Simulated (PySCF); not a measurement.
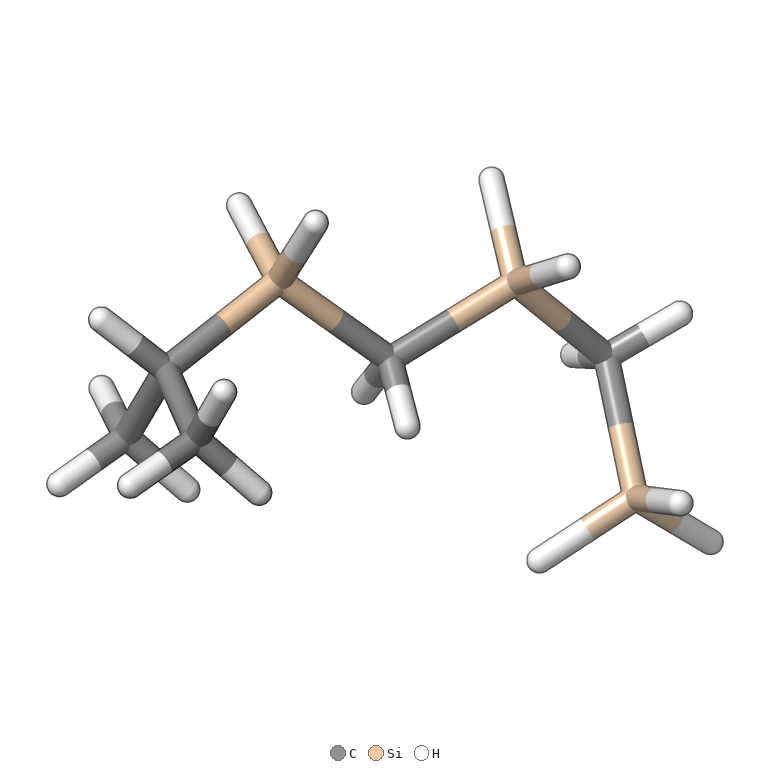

The computed structure is the end point of a GFN2-xTB optimisation. No frequency run is at hand to confirm it as a minimum. Properties computed with PBE0/pcSseg-1, gas phase (PySCF 2.14.0).

Computed properties:

The species is C5H18Si3 (`CC(C)[SiH2]C[SiH2]C[SiH3]`).
- dipole moment: 0.69 D
- HOMO energy (Kohn–Sham orbital): −7.80 eV
- LUMO energy (Kohn–Sham orbital): 0.63 eV
- HOMO–LUMO gap: 8.43 eV

The geometry is semi-empirical. Around Si such bond lengths and angles can be off by a tenth of an ångström or more and by several degrees, and values that hang on the shape move with them.

The PBE0/pcSseg-1 NMR shielding run behind this (26 atoms in its input) took 68 s of wall time on one thread of Arm Neoverse V1, with a peak memory of 1.2 GiB. The host was shared with other jobs, which can slow a run.
